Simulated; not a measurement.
# Se on W(100): change of the work function

How does Se on the hollow site change the work function of W(100) as the layer fills?

Method: plane-wave DFT, r2SCAN, built-in PAW, in the first sound run; inputs show where later runs differ.

**1. The starting structure**

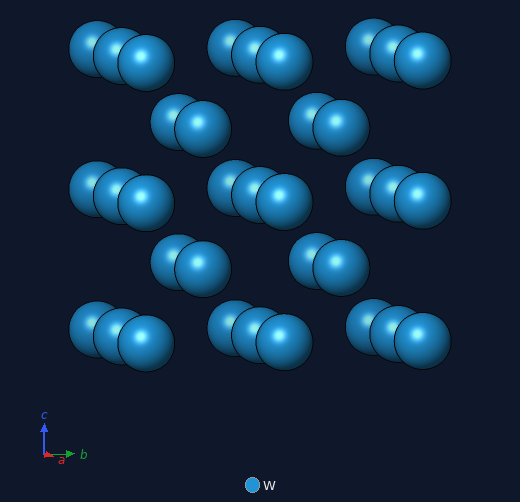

Start, viewed from the side, with the c axis up; tungsten blue. 2×2×1 cells are drawn. Some periodic images of atoms are drawn too.

The cell holds 5 atoms: 5 W. Cell: a = 3.160 Å, b = 3.160 Å, c = 24.320 Å, α = 90.0°, β = 90.0°, γ = 90.0°. Vacuum lies along c.

**2. The clean slab**

The bare slab comes first, as the zero from which every change is counted. The two lowest layers are held at bulk places and the upper ones relax. The dipole correction removes the false field that a one-sided slab makes across the periodic vacuum, so each face gets a flat vacuum level of its own.

Contents of input.yaml:

```yaml
crystal:
  lattice:
    - [3.16, 0.0, 0.0]
    - [0.0, 3.16, 0.0]
    - [0.0, 0.0, 24.32]
  atoms:
    - { symbol: W, position: [0.0, 0.0, 0.3700657895] }
    - { symbol: W, position: [0.5, 0.5, 0.4350328947] }
    - { symbol: W, position: [0.0, 0.0, 0.5] }
    - { symbol: W, position: [0.5, 0.5, 0.5649671053] }
    - { symbol: W, position: [0.0, 0.0, 0.6299342105] }
kpoints:
  mp_grid: { grid: [10, 10, 1] }
hamiltonian:
  xc: r2scan
scf:
  occupations: { method: fermi_dirac, width: 0.1 }
  convergence: { dr2_threshold: 1.0e-08 }
efield:
  axis: 3
  dipole_correction: true
  ramp_position: 0.97
  ramp_width: 0.06
relax:
  f_tol: 0.02
  max_steps: 60
  constraints: [{ sites: [0, 1] }]
output:
  write_potential: true
  write_density: true
  volumetric_format: npy
```

Launch:

```bash
dft run input.yaml --threads 4 --pin off --max-ram 12288MiB --backend cpu --events-out ev --progress --plain --runs-dir out
```

Numbers of over 12 decimals in the logs are rounded to 6 here.

Log:

```text
Engine: dft, aarch64-unknown-linux-gnu
Pseudopotentials: kind: paw
Pseudopotential: W, paw, valence charge 14, recommended cutoff 500 eV (meta_gga), W.paw
Functional definition: r2SCAN
  parameter k0 = 0.174
  parameter k1 = 0.065
  parameter a1 = 4.9479
  exchange = r2scan_x(k0 = k0, k1 = k1, a1 = a1)
  correlation = r2scan_c
Crystal: 5 atoms, lattice volume = 242.850 Å³
Basis set: ecut = 500 eV, 6117 PW (Γ), exchange–correlation on 96×96×720 points (64 copies of the dense FFT grid, shifted against one another)
Bands: 42, of which v1, the nominal top of the filled ones, is band 35 counted from 1 (34 counted from 0)
Symmetry: 8 space group operations
k-points: 21 of 100
Non-local potential: W, projectors of the file, l = 0: 3, l = 1: 2, l = 2: 2, l = 3: 1
PAW form: soft (Blöchl's): semilocal exchange-correlation on the pseudo side does not see the compensation charge
PAW frozen core: W, regenerated for the run's functional (the file was generated under x = pbe(κ = 0.804, μ = 0.219515), c = pbe(β = 0.066725))
PAW one-centre angular grid: W, 590 points (default); XC on 160 Gauss nodes
Initial density: superposition of atomic densities (neutral atoms: chi_scale 0, normalization atom), corrected by the library's trained network
Initial wavefunctions: pseudopotential atomic-orbital guess
Functional: x = r2scan, c = r2scan; τ floored in thin density (d = 2e-4 eV/Å³)
SCF iter   1: F=—  HF=-51980.702501 eV  |F-HF|=—  |Δ(HF+E_count)|=         —  Δρ=7.08e-3  dr2=5.33e-1  dr2_τ=2.30e-1  ethr=1.77e-3  p=0.000 e·Å  D=7.74e-15 V/Å  ΔV_dip=-0.00 eV  dr2_dipole=1.03e-7  V_vac-E_F(+/−)=4.49/4.49 eV  ⟨swp⟩=8.8  Hψ=4350  notcnv=0
efield: sawtooth ramp at fractional position 0.9700 (set: `efield.ramp_position`, or a place that a band, a saddle search or an elastic batch's reference lends), width 0.0600; the density the first Hamiltonian is built on has a dipole p = 0.000 e·Å; the dipole correction subtracts the counter field D = 7.74e-15 V/Å, which shifts the + side's vacuum level by -0.00 eV against the − side's; the planar-averaged density in the ramp window peaks in size at 1.3e-5 e/Å³
preconditioner: auto → LDOS  [metal: Δε(μ)=0.028 eV  Ē_g=4.493 eV  σ=0.100 eV  W_gap=0.07  n_scr=44 (ndim 8)  ℏωp=13.1 eV  f_vac=0.578  D(μ)=6.56/eV (n_scr^D=44)  β→1.0]
SCF iter   2: F=—  HF=-51980.722653 eV  |F-HF|=—  |Δ(HF+E_count)|=   2.02e-2  Δρ=4.56e-3  dr2=1.34e-1  dr2_τ=1.84e-2  ethr=7.61e-4  p=-0.000 e·Å  D=-1.03e-5 V/Å  ΔV_dip=0.00 eV  dr2_dipole=2.11e-7  V_vac-E_F(+/−)=4.23/4.23 eV  ⟨swp⟩=3.1  Hψ=1560  notcnv=0
SCF iter   3: F=—  HF=-51980.719888 eV  |F-HF|=—  |Δ(HF+E_count)|=   2.77e-3  Δρ=1.36e-3  dr2=1.26e-2  dr2_τ=1.71e-3  ethr=1.91e-4  p=-0.000 e·Å  D=-4.72e-6 V/Å  ΔV_dip=0.00 eV  dr2_dipole=1.64e-8  V_vac-E_F(+/−)=4.26/4.26 eV  ⟨swp⟩=2.0  Hψ=1334  notcnv=0
SCF iter   4: F=—  HF=-51980.720743 eV  |F-HF|=—  |Δ(HF+E_count)|=   8.55e-4  Δρ=4.17e-4  dr2=6.45e-4  dr2_τ=1.10e-4  ethr=1.80e-5  p=-0.000 e·Å  D=-3.39e-6 V/Å  ΔV_dip=0.00 eV  dr2_dipole=6.69e-10  V_vac-E_F(+/−)=4.24/4.24 eV  ⟨swp⟩=2.3  Hψ=1205  notcnv=0
SCF iter   5: F=—  HF=-51980.721090 eV  |F-HF|=—  |Δ(HF+E_count)|=   3.47e-4  Δρ=1.84e-4  dr2=8.16e-5  dr2_τ=1.28e-5  ethr=9.21e-7  p=-0.000 e·Å  D=-2.15e-6 V/Å  ΔV_dip=0.00 eV  dr2_dipole=3.28e-10  V_vac-E_F(+/−)=4.22/4.22 eV  ⟨swp⟩=3.3  Hψ=1678  notcnv=0
SCF iter   6: F=—  HF=-51980.721234 eV  |F-HF|=—  |Δ(HF+E_count)|=   1.44e-4  Δρ=7.42e-5  dr2=1.13e-5  dr2_τ=1.56e-6  ethr=1.17e-7  p=-0.000 e·Å  D=-1.07e-6 V/Å  ΔV_dip=0.00 eV  dr2_dipole=1.01e-11  V_vac-E_F(+/−)=4.21/4.21 eV  ⟨swp⟩=2.9  Hψ=1644  notcnv=0
SCF iter   7: F=—  HF=-51980.721257 eV  |F-HF|=—  |Δ(HF+E_count)|=   2.29e-5  Δρ=2.26e-5  dr2=8.99e-7  dr2_τ=4.70e-8  ethr=1.61e-8  p=-0.000 e·Å  D=-5.24e-7 V/Å  ΔV_dip=0.00 eV  dr2_dipole=9.57e-13  V_vac-E_F(+/−)=4.21/4.21 eV  ⟨swp⟩=3.4  Hψ=1700  notcnv=0
SCF iter   8: F=—  HF=-51980.721341 eV  |F-HF|=—  |Δ(HF+E_count)|=   8.44e-5  Δρ=5.42e-6  dr2=1.30e-7  dr2_τ=4.75e-9  ethr=1.28e-9  p=-0.000 e·Å  D=-1.90e-7 V/Å  ΔV_dip=0.00 eV  dr2_dipole=2.87e-13  V_vac-E_F(+/−)=4.21/4.21 eV  ⟨swp⟩=3.6  Hψ=1958  notcnv=0
SCF iter   9: F=—  HF=-51980.721341 eV  |F-HF|=—  |Δ(HF+E_count)|=   1.15e-7  Δρ=2.01e-6  dr2=2.54e-8  dr2_τ=1.02e-9  ethr=1.86e-10  p=-0.000 e·Å  D=-7.59e-8 V/Å  ΔV_dip=0.00 eV  dr2_dipole=7.86e-14  V_vac-E_F(+/−)=4.21/4.21 eV  ⟨swp⟩=2.8  Hψ=1594  notcnv=0
SCF iter  10: F=-51980.721341 eV  HF=-51980.721341 eV  |F-HF|=4.37e-10  |Δ(HF+E_count)|=   1.12e-8  Δρ=8.32e-7  dr2=4.20e-9  dr2_τ=2.03e-10  ethr=1.43e-11  p=-0.000 e·Å  D=-3.06e-8 V/Å  ΔV_dip=0.00 eV  dr2_dipole=1.26e-13  V_vac-E_F(+/−)=4.21/4.21 eV  ⟨swp⟩=11.4  Hψ=6670  notcnv=0
SCF 1 converged in 10 iterations: F = -51980.721341 eV  dr2 = 4.20e-9
  greatest PAW one-centre occupation: 0.999 electrons in one spin orbital (limit 2), on the W atom at site 4 (counted from 0), in its partial waves of l = 0
relax step   1: F+E_penalty+E_count = -51980.72134117 eV  Δ(F+E_penalty+E_count) = +0.000e0 eV  max|allowed force component| = 1.766e0 eV/Å  Δτ_max = 0.0000 Å  (10 SCF iters, accepted)
Initial density: handed on by an earlier stage of this run
Initial wavefunctions: those handed on with the density
iter 1 solved again at ethr=1.87e-3 eV; its pass at ethr=3.10e-3 eV (dr2=1.31e0 eV) is discarded
SCF iter   1: F=—  HF=-51979.718544 eV  |F-HF|=—  |Δ(HF+E_count)|=         —  Δρ=1.27e-2  dr2=1.37e0  dr2_τ=7.24e0  ethr=1.87e-3  p=0.000 e·Å  D=1.00e-8 V/Å  ΔV_dip=-0.00 eV  dr2_dipole=1.79e-1  V_vac-E_F(+/−)=4.21/4.21 eV  ⟨swp⟩=1.2  Hψ=4022  notcnv=0
efield: sawtooth ramp at fractional position 0.9700 (set: `efield.ramp_position`, or a place that a band, a saddle search or an elastic batch's reference lends), width 0.0600; the density the first Hamiltonian is built on has a dipole p = 0.000 e·Å; the dipole correction subtracts the counter field D = 1.00e-8 V/Å, which shifts the + side's vacuum level by -0.00 eV against the − side's; the planar-averaged density in the ramp window peaks in size at 8.2e-7 e/Å³
preconditioner: auto → LDOS  [metal: Δε(μ)=0.030 eV  Ē_g=4.628 eV  σ=0.100 eV  W_gap=0.07  n_scr=44 (ndim 8)  ℏωp=13.1 eV  f_vac=0.587  D(μ)=5.28/eV (n_scr^D=14)  β→1.0]
SCF iter   2: F=—  HF=-51980.776392 eV  |F-HF|=—  |Δ(HF+E_count)|=    1.06e0  Δρ=7.01e-3  dr2=6.99e-1  dr2_τ=2.83e-2  ethr=1.87e-3  p=0.021 e·Å  D=1.54e-2 V/Å  ΔV_dip=-0.37 eV  dr2_dipole=2.07e-1  V_vac-E_F(+/−)=3.86/4.23 eV  ⟨swp⟩=3.0  Hψ=1745  notcnv=0
[...]
preconditioner: auto → LDOS  [metal: Δε(μ)=0.008 eV  Ē_g=4.574 eV  σ=0.100 eV  W_gap=0.02  n_scr=44 (ndim 8)  ℏωp=13.1 eV  f_vac=0.584  D(μ)=5.94/eV (n_scr^D=36)  β→1.0]
SCF iter   2: F=—  HF=-51980.896652 eV  |F-HF|=—  |Δ(HF+E_count)|=   4.11e-2  Δρ=1.10e-3  dr2=1.53e-2  dr2_τ=1.12e-3  ethr=1.85e-4  p=0.011 e·Å  D=7.84e-3 V/Å  ΔV_dip=-0.19 eV  dr2_dipole=3.01e-3  V_vac-E_F(+/−)=4.04/4.23 eV  ⟨swp⟩=1.9  Hψ=1137  notcnv=0
SCF iter   3: F=—  HF=-51980.895311 eV  |F-HF|=—  |Δ(HF+E_count)|=   1.34e-3  Δρ=4.25e-4  dr2=1.71e-3  dr2_τ=1.60e-4  ethr=2.18e-5  p=0.008 e·Å  D=6.09e-3 V/Å  ΔV_dip=-0.15 eV  dr2_dipole=1.16e-5  V_vac-E_F(+/−)=4.08/4.23 eV  ⟨swp⟩=3.0  Hψ=1542  notcnv=0
SCF iter   4: F=—  HF=-51980.895198 eV  |F-HF|=—  |Δ(HF+E_count)|=   1.13e-4  Δρ=1.04e-4  dr2=6.36e-5  dr2_τ=1.27e-5  ethr=2.44e-6  p=0.008 e·Å  D=5.96e-3 V/Å  ΔV_dip=-0.14 eV  dr2_dipole=3.49e-10  V_vac-E_F(+/−)=4.08/4.23 eV  ⟨swp⟩=2.3  Hψ=1206  notcnv=0
SCF iter   5: F=—  HF=-51980.895220 eV  |F-HF|=—  |Δ(HF+E_count)|=   2.23e-5  Δρ=4.54e-5  dr2=1.23e-5  dr2_τ=1.50e-6  ethr=9.08e-8  p=0.008 e·Å  D=5.76e-3 V/Å  ΔV_dip=-0.14 eV  dr2_dipole=2.84e-7  V_vac-E_F(+/−)=4.09/4.23 eV  ⟨swp⟩=2.5  Hψ=1523  notcnv=0
SCF iter   6: F=—  HF=-51980.895216 eV  |F-HF|=—  |Δ(HF+E_count)|=   3.89e-6  Δρ=1.49e-5  dr2=1.14e-6  dr2_τ=1.12e-7  ethr=1.76e-8  p=0.008 e·Å  D=5.59e-3 V/Å  ΔV_dip=-0.14 eV  dr2_dipole=2.41e-8  V_vac-E_F(+/−)=4.09/4.23 eV  ⟨swp⟩=2.4  Hψ=1333  notcnv=0
SCF iter   7: F=—  HF=-51980.895297 eV  |F-HF|=—  |Δ(HF+E_count)|=   8.04e-5  Δρ=5.45e-6  dr2=1.97e-7  dr2_τ=1.45e-8  ethr=1.64e-9  p=0.007 e·Å  D=5.49e-3 V/Å  ΔV_dip=-0.13 eV  dr2_dipole=9.74e-9  V_vac-E_F(+/−)=4.10/4.23 eV  ⟨swp⟩=3.0  Hψ=1621  notcnv=0
SCF iter   8: F=—  HF=-51980.895297 eV  |F-HF|=—  |Δ(HF+E_count)|=   6.97e-8  Δρ=2.21e-6  dr2=5.66e-8  dr2_τ=3.90e-9  ethr=2.82e-10  p=0.007 e·Å  D=5.44e-3 V/Å  ΔV_dip=-0.13 eV  dr2_dipole=1.57e-9  V_vac-E_F(+/−)=4.10/4.23 eV  ⟨swp⟩=2.8  Hψ=1546  notcnv=0
SCF iter   9: F=-51980.895297 eV  HF=-51980.895297 eV  |F-HF|=1.99e-9  |Δ(HF+E_count)|=   8.13e-9  Δρ=9.41e-7  dr2=6.08e-9  dr2_τ=8.79e-10  ethr=1.43e-11  p=0.007 e·Å  D=5.43e-3 V/Å  ΔV_dip=-0.13 eV  dr2_dipole=2.01e-11  V_vac-E_F(+/−)=4.10/4.23 eV  ⟨swp⟩=9.6  Hψ=6958  notcnv=0
SCF 5 converged in 9 iterations: F = -51980.895297 eV  dr2 = 6.08e-9
relax step   5: F+E_penalty+E_count = -51980.89529678 eV  Δ(F+E_penalty+E_count) = -2.264e-3 eV  max|allowed force component| = 6.886e-3 eV/Å  Δτ_max = 0.0256 Å  (9 SCF iters, accepted)
NSCF: frozen V_eff on 21 k-points
the search or the solves at the SCF's close seem to have found levels that the self-consistency loop had missed (the run counts 1). By its estimate they hold under 1e-12 electrons; where the run keeps them, the occupations were computed again with them
iter 1 solved again at ethr=8.68e-12 eV; its pass at ethr=3.10e-3 eV (dr2=6.07e-9 eV) is discarded
SCF iter   1: F=—  HF=-51980.895297 eV  |F-HF|=—  |Δ(HF+E_count)|=         —  Δρ=9.41e-7  dr2=6.08e-9  dr2_τ=8.79e-10  ethr=8.68e-12  p=0.007 e·Å  D=5.43e-3 V/Å  ΔV_dip=-0.13 eV  dr2_dipole=2.01e-11  V_vac-E_F(+/−)=4.10/4.23 eV  ⟨swp⟩=1.0  Hψ=3713  notcnv=0
efield: sawtooth ramp at fractional position 0.9700 (kept from the solve that this one continues, or follows in the run), width 0.0600; the density the first Hamiltonian is built on has a dipole p = 0.007 e·Å; the dipole correction subtracts the counter field D = 5.43e-3 V/Å, which shifts the + side's vacuum level by -0.13 eV against the − side's; the planar-averaged density in the ramp window peaks in size at 6.0e-7 e/Å³
preconditioner: auto → LDOS  [metal: Δε(μ)=0.086 eV  Ē_g=4.567 eV  σ=0.100 eV  W_gap=0.20  n_scr=44 (ndim 8)  ℏωp=13.1 eV  f_vac=0.583  D(μ)=5.89/eV (n_scr^D=36)  β→1.0]
SCF iter   2: F=-51980.895297 eV  HF=-51980.895297 eV  |F-HF|=5.64e-9  |Δ(HF+E_count)|=   2.28e-9  Δρ=8.84e-7  dr2=6.57e-9  dr2_τ=6.21e-10  ethr=8.68e-12  p=0.007 e·Å  D=5.42e-3 V/Å  ΔV_dip=-0.13 eV  dr2_dipole=5.40e-10  V_vac-E_F(+/−)=4.10/4.23 eV  ⟨swp⟩=10.9  Hψ=6388  notcnv=0
SCF 6 converged in 2 iterations: F = -51980.895297 eV  dr2 = 6.57e-9
NSCF: frozen V_eff on 21 k-points
the band table was solved once a step of the walk had ended and its energy, with any forces and stress, was formed, with the checks that follow a solve (4375 applications of the Hamiltonian). They found nothing against the state; the energy, forces and stress were not computed again (output.eigenvalues in the input reference)
WARN: The output density's exchange-correlation potential varies sharply where the density is thin. Do not read a vacuum level from v_tot or v_xc, or from such a field of the output density. On a cell that repeats whose density bears no net charge and no dipole along the vacuum's axis use v_es (v_loc + v_h of the components); under efield.dipole_correction with no amplitude use v_es + v_field, which holds any externa [...]
SCF converged after 2 iterations
Free energy (F): -51980.895297 eV
Harris-Foulkes:  -51980.895297 eV  (|F-HF|=5.64e-9)
Internal energy: -51980.707934 eV  (E = F + TS)
E sigma→0 (E₀):  -51980.801615 eV
Entropy (-TS):   -0.187363 eV (-37.473 meV/atom)
Fermi energy:    4.588037 eV
Dipole field:    D = 0.005452 V/Å  (p = 0.007317 e·Å, saw-weighted, corrected)
Work function:   Φ+ = 4.0965 eV   Φ− = 4.2291 eV
Levels:          The Fermi level and band energies are counted from a zero that moves with the ramp; work functions are not
--- Per-component energies (eV) ---
  E_band       = -1709.505304
  E_kinetic    = 2244.056299
  E_local      = -86756.332311  (includes V_loc(G=0)·N_el)
  E_nonlocal   = 11.979445
  E_hartree    = 42340.211893
  E_xc         = -1237.966331
  E_vxc        = -1290.175337  (∫ρ·V_xc dr)
  E_paw        = -42966.628913  (= ΣΔE_a)
  E_vpaw       = -666.839190  (= ΣTr[D̂ρ^β])
  E_aug_tail   = -0.000253  (compensation charges beyond the density's cutoff)
  E_vtau       = 67.367739  (kinetic-family band-sum trace: ∫τ·v_τ [+ j·A + Jᵃ·Aᵃ] dr)
  E_efield     = 0.000020  (sawtooth field / dipole correction)
  E_vefield    = 0.010543  (∫n·V_field dr)
  E_ewald      = 34386.911960
  E_core_change = -2.939744  (= ΣΔE_core)
  E_smearing   = -0.187363  (= −TS)
  E_closure    = 0.000000  (closes the sum)
  Σ components = -51980.895297   (vs F -51980.895297, Δ=0.00e0)
--- Forces (eV/Å), atoms counted from 1 ---
  atom   1  W      0.00000000     0.00000000     1.51362786
  atom   2  W     -0.00000000     0.00000000    -1.50722713
  atom   3  W     -0.00000000     0.00000000    -0.00184552
  atom   4  W      0.00000000    -0.00000000     0.00227287
  atom   5  W     -0.00000000    -0.00000000    -0.00687859
  max |Σ_I F_I| component: 5.05e-5 eV/Å
--- Band table (eV; the first three rows and the last of 21) ---
  k-point 0: bands = [... 31 lower, 3.8611, 3.8611, 4.2873, 4.4319, 4.5965, 4.6455, 4.6455, 4.6901, ... 3 higher]
  k-point 1: bands = [... 31 lower, 3.9148, 3.9287, 4.0441, 4.1782, 4.4696, 4.8163, 5.3190, 5.4146, ... 3 higher]
  k-point 2: bands = [... 31 lower, 3.5611, 3.6813, 3.8732, 3.8886, 5.0016, 5.3901, 5.4096, 5.6923, ... 3 higher]
  k-point 20: bands = [... 31 lower, 3.4824, 3.4824, 6.3830, 6.3830, 6.5974, 6.7498, 6.9997, 6.9997, ... 3 higher]
--- Relaxed structure (5 steps of the walk, 5 accepted, 0 SCFs on fresh bases) ---
  F+E_penalty+E_count = -51980.89529678 eV   max|allowed force component| = 6.886e-3 eV/Å
  atoms:
    - { symbol: W, position: [0.0, 0.0, 0.3700657895] }
    - { symbol: W, position: [0.500000, 0.500000, 0.435033] }
    - { symbol: W, position: [-1.4510349756259761e-18, 0.0, 0.499030] }
    - { symbol: W, position: [0.500000, 0.500000, 0.566356] }
    - { symbol: W, position: [-9.085479580254069e-18, 0, 0.623858] }
```

The job ended after 52 s (4 threads of Arm Neoverse V2, shared host; peak memory 1 GiB).

The steps of the relaxation:

```csv
step,energy less that of the first step (eV),largest force component (eV/Å)
1,0.0000,1.7660
2,-0.0001,2.1330
3,-0.1650,0.2527
4,-0.1717,0.1539
5,-0.1740,0.0069
```

The run keeps the 8 symmetry operations that it works with, so distortions that break them were not tested.

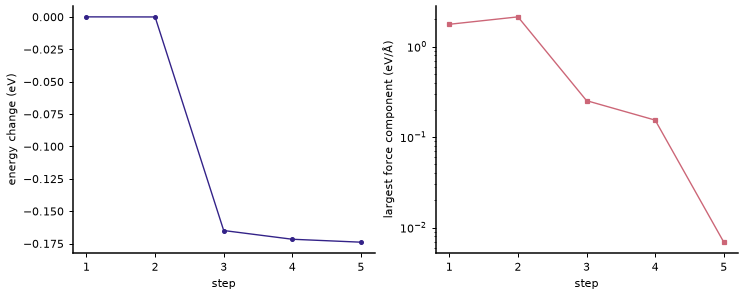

Energy and largest force along the relaxation.

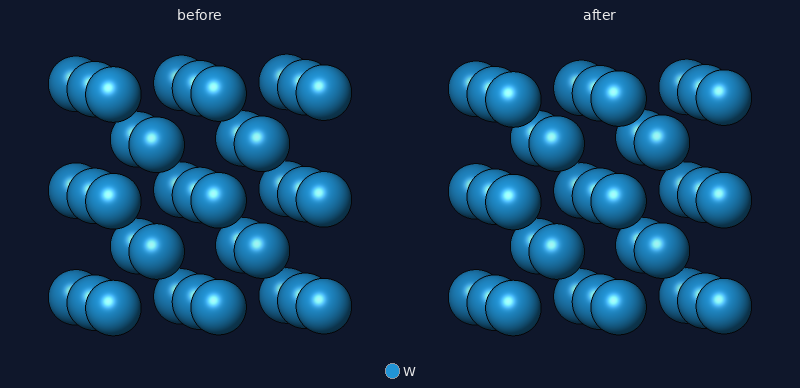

Before and after, at one scale.

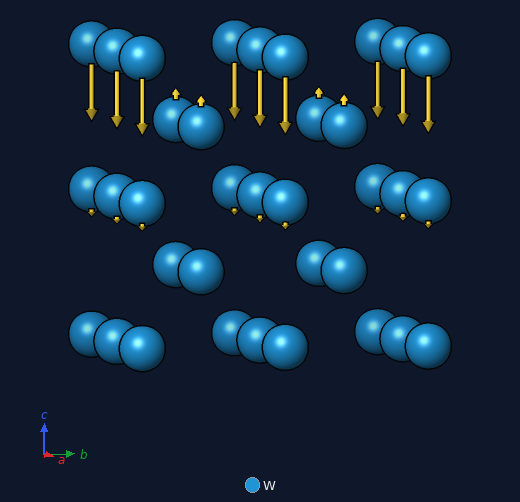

Displacements in the relaxation, exaggerated; the longest in the cell stands for 0.15 Å. 2×2×1 cells are drawn. Some periodic images of atoms are drawn too.

The atoms that moved most (Å):

```
atom     dx     dy      dz  length
  W5  0.000  0.000  -0.148   0.148
  W4  0.000  0.000   0.034   0.034
  W3  0.000  0.000  -0.024   0.024
```

Final coordinates:

```xyz
5
Lattice="3.1600 0.0000 0.0000 0.0000 3.1600 0.0000 0.0000 0.0000 24.3200" Properties=species:S:1:pos:R:3
W     0.0000    0.0000    9.0000
W     1.5800    1.5800   10.5800
W     0.0000    0.0000   12.1364
W     1.5800    1.5800   13.7738
W     0.0000    0.0000   15.1722
```

This step gave:

* energy at zero smearing: -51980.8016 eV
* work function, upper face: 4.096 eV
* work function, lower face: 4.229 eV
* dipole along the normal: 0.007317 e·Å
* step between the vacuum levels: -0.1326 eV

Running mean over 1.58 Å of the planar mean; the ramp of the sawtooth is left out. The electron's electrostatic potential energy less the Fermi level by z:

```csv
z (Å),electron's electrostatic potential energy less the Fermi level (eV)
3,4.23
4,4.23
5,4.22
6,4.14
7,3.39
8,-2.54
9,-11.2
10,-12.2
11,-12.7
12,-12.5
13,-12.0
14,-13.5
15,-12.8
16,-4.45
17,2.91
18,3.97
19,4.08
20,4.10
21,4.10
```

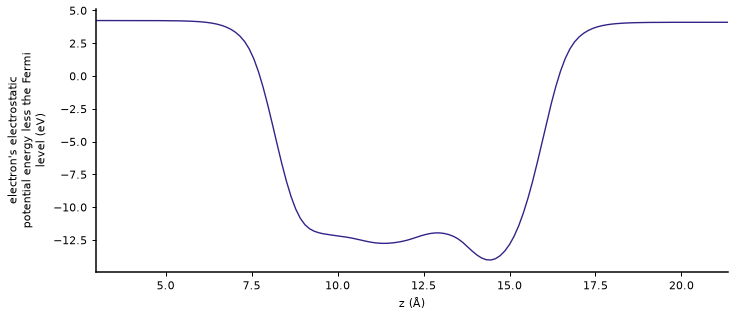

Electron's electrostatic potential energy less the Fermi level against z.

The relaxation took 5 steps and lowered the energy by 0.17 eV; the largest force on the free atoms ends at 0.0069 eV/Å.

The work function of the upper face is 4.10 eV.

(Continued in part 2 of 5.)

[Logs are printed without paths, hosts, clocks, repeated set-up lines and the standing remarks that a program may print on its own settings, such as how far it seeks lower states.]

[Hosts, paths, dates, database ids (printed as entryN), source tags and the programs' standing remarks are cut or masked in the printed files.]

[Maps of the electrostatic potential energy from the program leave out the sawtooth potential of an applied field or a dipole correction, so their vacuum need not be flat; planar profiles and work functions include it.]
